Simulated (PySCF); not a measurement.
## C$_{4}$H$_{3}$NOS: NMR shielding calculation

C$_{4}$H$_{3}$NOS, computed with GIAO PBE0/pcSseg-1 NMR shielding, non-relativistic, gas phase (PySCF 2.14.0).

The geometry comes from this level: GFN2-xTB, MD frame at 10350 fs, 500 K. Figures and captions count atoms from 1; the log counts them from 0 in places.

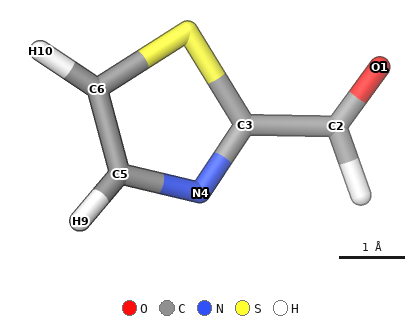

**Figure 1.** The structure as given in the input (stick view, seen at a tilt; atoms are numbered from 1 in the order of the input).

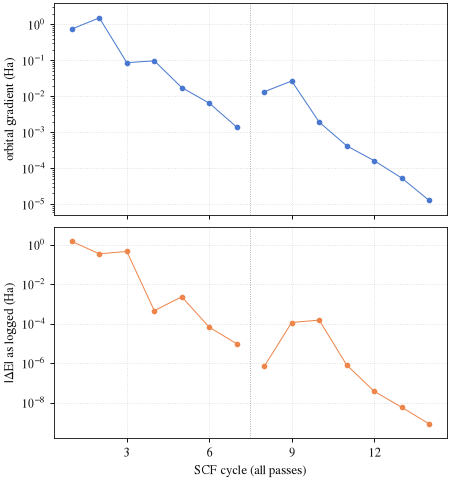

**Figure 2.** Convergence of the self-consistent field: orbital gradient and size of the energy change against the SCF cycle. The dotted line marks the change from a coarse to the final integration grid. The first 7 cycles use a coarse grid, the final grid takes over at cycle 8, and the field converges after 14 cycles in all.

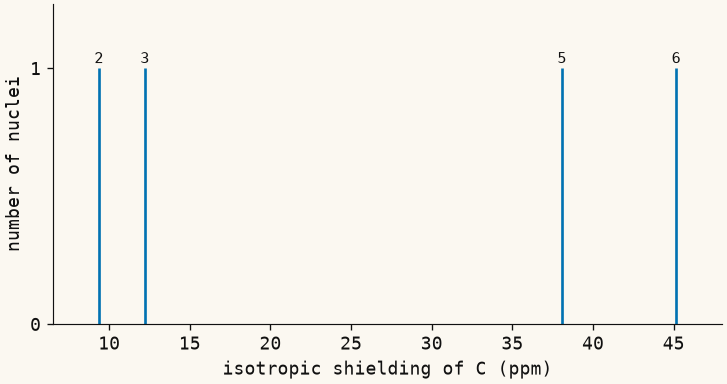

**Figure 3.** Isotropic shieldings of the carbon nuclei in this fixed geometry, labelled by atom number; shielding grows to the right, so chemical shift grows to the left. The least shielded is C2 (9.4 ppm), the most shielded C6 (45.2 ppm).

The input that produced these results follows, with the program's output.

Input
```
{"job": {"kind": "nmr", "xc": "PBE0", "basis": "pcSseg-1", "pop": false}, "charge": 0, "multiplicity": 1}
O      0.849221     1.358792     9.343039
C      1.370521     0.693361     8.552639
C      2.339771     1.244276     7.595500
N      2.626919     0.699363     6.446354
C      3.407493     1.494915     5.654779
C      3.859273     2.662592     6.223327
S      3.105503     2.785848     7.796571
H      1.012753    -0.346313     8.236530
H      3.560970     1.288057     4.613600
H      4.537261     3.468098     5.961390
```

The first line tells a small driver script what to run in PySCF; the rest is the geometry in Å.

Launched with:
```bash
OMP_NUM_THREADS=1 python <driver script> task.json out
```

The program's output
```
coarse grid: 9976 points
cycle   1  E = -681.6870068379  dE =  1.467e+00  |g| = 7.485e-01  |ddm| = 3.297e+00
cycle   2  E = -681.3432087110  dE =  3.438e-01  |g| = 1.527e+00  |ddm| = 2.291e+00
cycle   3  E = -681.7972842138  dE = -4.541e-01  |g| = 8.633e-02  |ddm| = 1.741e+00
cycle   4  E = -681.7968297344  dE =  4.545e-04  |g| = 9.763e-02  |ddm| = 1.895e-01
cycle   5  E = -681.7991195927  dE = -2.290e-03  |g| = 1.755e-02  |ddm| = 1.073e-01
cycle   6  E = -681.7991856640  dE = -6.607e-05  |g| = 6.483e-03  |ddm| = 1.906e-02
cycle   7  E = -681.7991952537  dE = -9.590e-06  |g| = 1.395e-03  |ddm| = 6.287e-03
final grid: 94896 points
cycle   8  E = -681.8530226249  dE =  6.798e-07  |g| = 1.344e-02  |ddm| = 2.508e-02
cycle   9  E = -681.8529084414  dE =  1.142e-04  |g| = 2.674e-02  |ddm| = 3.500e-02
cycle  10  E = -681.8530596064  dE = -1.512e-04  |g| = 1.927e-03  |ddm| = 2.570e-02
cycle  11  E = -681.8530604148  dE = -8.084e-07  |g| = 4.222e-04  |ddm| = 1.918e-03
cycle  12  E = -681.8530604523  dE = -3.750e-08  |g| = 1.628e-04  |ddm| = 5.165e-04
cycle  13  E = -681.8530604581  dE = -5.835e-09  |g| = 5.384e-05  |ddm| = 2.252e-04
cycle  14  E = -681.8530604589  dE = -8.329e-10  |g| = 1.283e-05  |ddm| = 7.372e-05
converged SCF energy = -681.8530604589

GIAO shielding tensors (ppm)
atom      isotropic    diamagn.    paramagn.     s11        s22        s33       span
  0 O     -295.174     377.342    -672.515   -862.937   -382.143    359.559   1222.495
  1 C        9.364     260.437    -251.072    -78.336     21.787     84.642    162.978
  2 C       12.210     264.982    -252.772    -51.851      3.343     85.138    136.989
  3 N     -121.219     335.162    -456.381   -475.516   -108.360    220.220    695.736
  4 C       38.071     251.078    -213.007    -39.250     37.921    115.543    154.793
  5 C       45.154     253.875    -208.721    -55.292     50.116    140.638    195.930
  6 S      167.882    1050.927    -883.045     15.421    128.090    360.135    344.713
  7 H       21.232      27.522      -6.290     18.008     21.403     24.286      6.278
  8 H       23.533      37.696     -14.163     20.180     22.310     28.108      7.928
  9 H       23.212      27.877      -4.664     21.078     21.989     26.570      5.492
```

Summary

- outcome: converged
- total energy: −681.853060 hartree
- HOMO: −7.81 eV
- LUMO: −2.33 eV
- dipole moment: 2.85 D
- isotropic shielding, O: −295.2 ppm
- isotropic shielding, C: 9.4 to 45.2 ppm
- isotropic shielding, N: −121.2 ppm
- isotropic shielding, S: 167.9 ppm
- isotropic shielding, H: 21.2 to 23.5 ppm
- hardware: 1 CPU thread, shared host
- wall time: 9.3 s
- peak memory: 0.78 GiB

Hardware: one thread of AMD EPYC 7B13. The machine was shared with other jobs.
